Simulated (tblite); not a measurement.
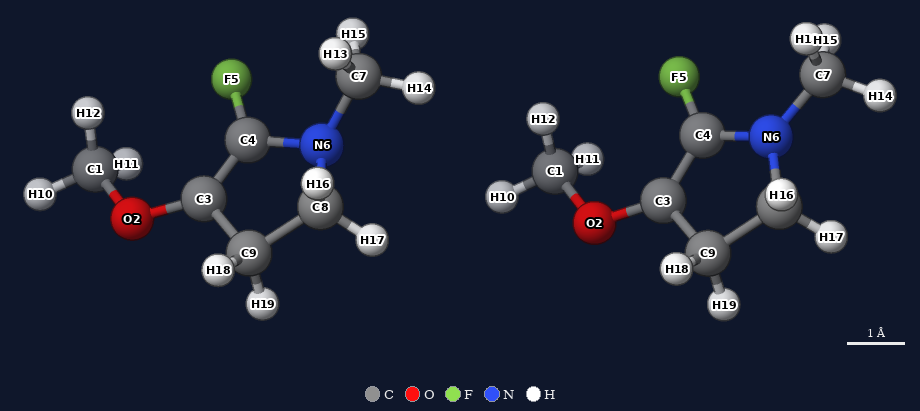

Two geometries of C₆H₁₀FNO, drawn at one scale. One is the start of a relaxation, the other its converged end. Style: ball-and-stick. Shown at a tilt.

All numbers below come from GFN2-xTB geometry optimisation, gas phase (tblite). 

Question: Which one is relaxed?

Answer: The left one is the relaxed one. After 62 geometry steps the energy has fallen by 5.51 kcal/mol. The largest moves after the best rigid fit, 0.36 Å, are those of N6 and H13. By element the largest moves are N 0.36 Å, H 0.35 Å, F 0.26 Å, C 0.16 Å, O 0.14 Å. Among the contacts that change: C3–C4 1.356 → 1.333 Å, C4–N6 1.381 → 1.403 Å, C4–F5 1.332 → 1.350 Å, C7–H13 1.083 → 1.100 Å. Bond angles that change, for instance: C4–N6–C7 126.1° → 118.0°, F5–C4–N6 123.1° → 116.8°, C7–N6–C8 122.4° → 116.1°.

The GFN2-xTB geometry optimisation behind this (19 atoms in its input) needed 0.41 s on one thread of Arm Neoverse V1, with a peak memory of 0.18 GiB. The host was shared with other jobs.
